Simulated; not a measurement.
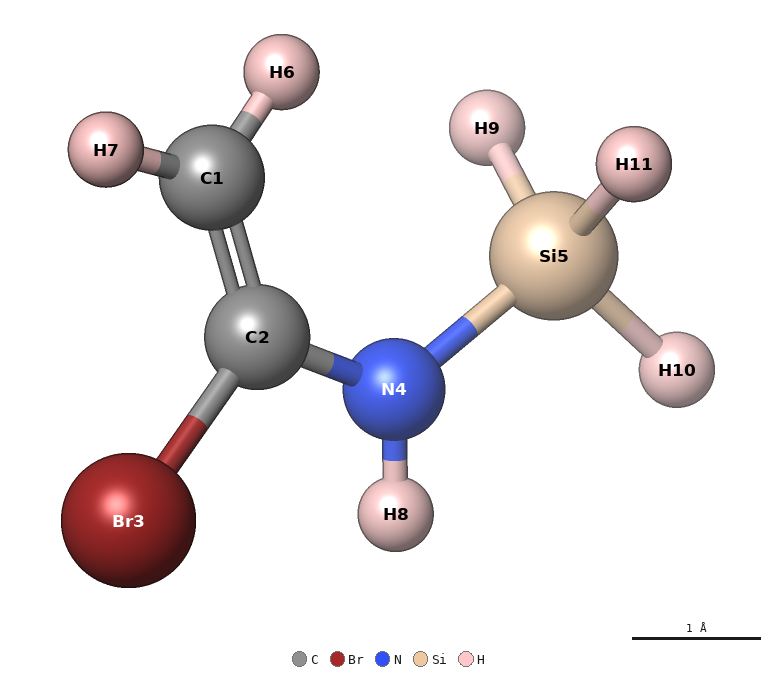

Orthographic view. Atoms fade into the background with distance from the viewer. The geometry was computed by an optimisation with PBE0-D4/def2-TZVP. No frequency run is at hand to confirm it as a minimum.

Write a Z-matrix (Å, degrees) in the order of the atom numbers, with these reference atoms: 2 to 1; 3 to 2, 1; 4 to 2, 1, 3; 5 to 4, 2, 1; 6 to 1, 2, 4; 7 to 1, 6, 2; 8 to 4, 2, 1; 9 to 5, 4, 8; 10 to 5, 9, 4; 11 to 5, 10, 9.

```
C  
C    1   1.330
Br   2   1.901   1   119.7
N    2   1.373   1   127.1   3  -178.6
Si   4   1.738   2   124.6   1     8.5
H    1   1.085   2   120.3   4     3.7
H    1   1.078   6   118.2   2  -179.9
H    4   1.006   2   115.4   1  -169.3
H    5   1.486   4   111.8   8   114.0
H    5   1.482   9   110.1   4   116.4
H    5   1.484  10   111.4   9  -120.2
```

Run time: the PBE0-D4/def2-TZVP relaxation behind this (11 atoms in its input) took 86 s on 4 threads of Arm Neoverse V1. The host was shared, so the time is rough. The program was a development build.
